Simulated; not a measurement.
CH₇NSi₂

```tsv
atom	x (Å)	y (Å)	z (Å)
N	-1.3665	1.3245	-0.6171
Si	0.2096	0.7715	-0.2406
C	0.3428	-0.4764	1.1672
Si	0.7083	-1.4053	-0.4571
H	-1.6885	1.3249	-1.5700
H	-1.8126	2.0456	-0.0731
H	1.3009	1.7817	-0.2279
H	-0.5847	-0.7564	1.6636
H	1.1598	-0.3654	1.8770
H	2.0981	-1.8898	-0.6391
H	-0.3021	-2.4118	-0.8621
```

Geometry: PBE0-D4/def2-TZVP.

Theory: RKS PBE0-D4/def2-TZVPP.

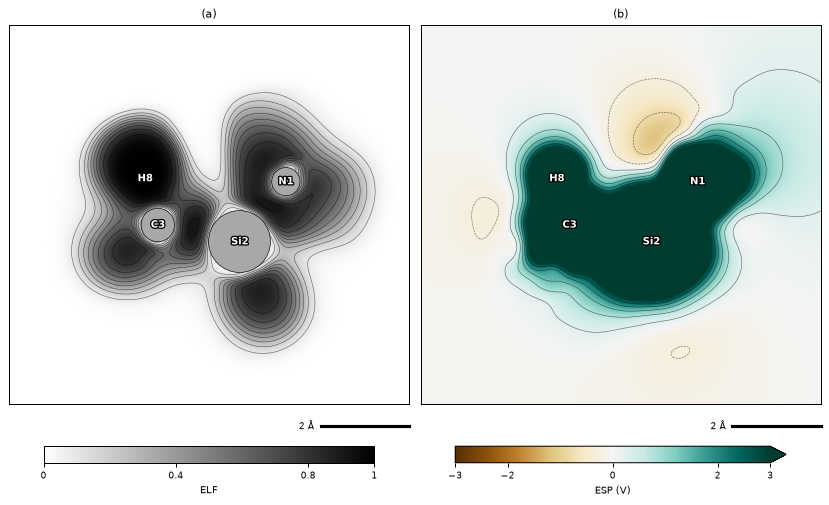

Figure 1. (a) electron localisation function; (b) electrostatic potential on the plane of atoms N1, Si2 and C3. Grey discs cover the atomic cores in the ELF map.

> Describe what can be read from this map.

The plane passes through N, Si, C and H nuclei.
Si–N (1.71 Å): the ELF peaks at about 0.90 between the atoms, as expected for a polar covalent bond.
C–Si (1.89 Å): the ELF peaks at about 0.90 between the atoms, as expected for localised, covalent bonding.
C–H (1.09 Å): the ELF climbs to about 1 towards the hydrogen, as it does in any bond to H: an ordinary covalent bond to hydrogen.
The ELF also peaks beside N1, away from the bonds: lone-pair regions.
In this plane, outside the dense part of the molecule, the potential is most negative (−1.2 V) near N1.

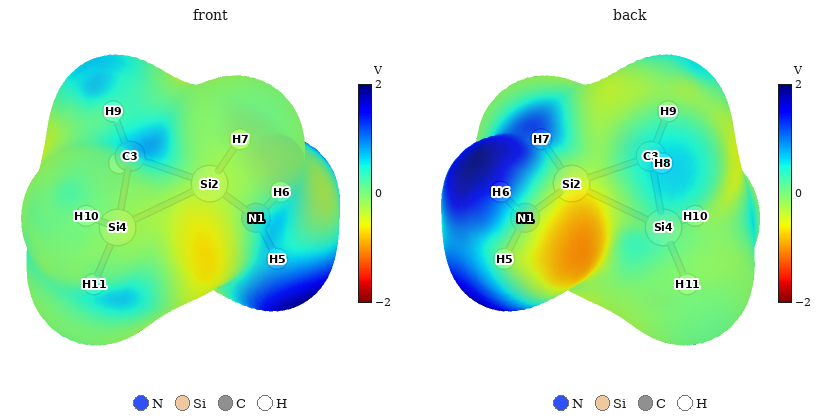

Figure 2. The molecular electrostatic potential painted on the density surface at 0.002 e/bohr³, seen from the front and from behind; the colour scale runs from red (negative) to blue (positive).

> Where is the surface potential most negative and most positive?

The most negative region (about −1.0 V) lies over N1, the most positive (about +1.9 V) over H5 and H6. N1 is a likely acceptor of a hydrogen bond.

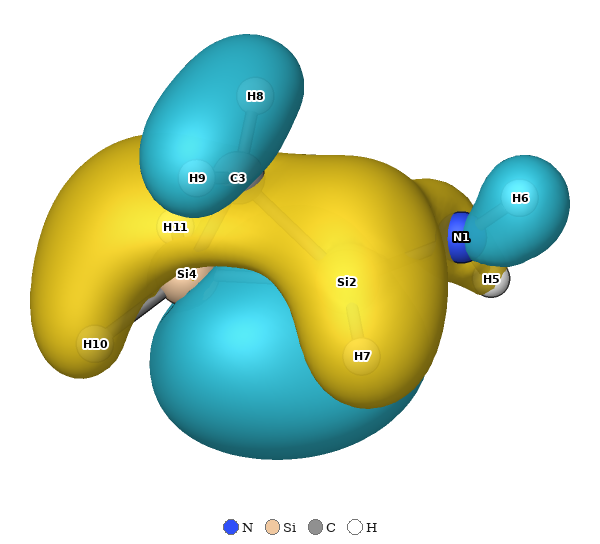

Figure 3. The HOMO at ±0.06 Å⁻³ᐟ² (yellow and cyan are the two phases), seen from one side.

> What is the character of this orbital?

Its weight (Hirshfeld) is mainly on Si4 (about 40 %), Si2 (about 35 %) and C3 (about 10 %). Its energy is −6.45 eV.

Run time: the PBE0-D4/def2-TZVPP single point behind this (11 atoms in its input) needed 2.7 s on 2 threads of Intel Xeon Platinum 8581C. Launch command: `dft run in.yaml --threads 2 --pin off --events-out ev --progress --plain --max-ram 4352MiB`. The host was shared, and the program was a development build.
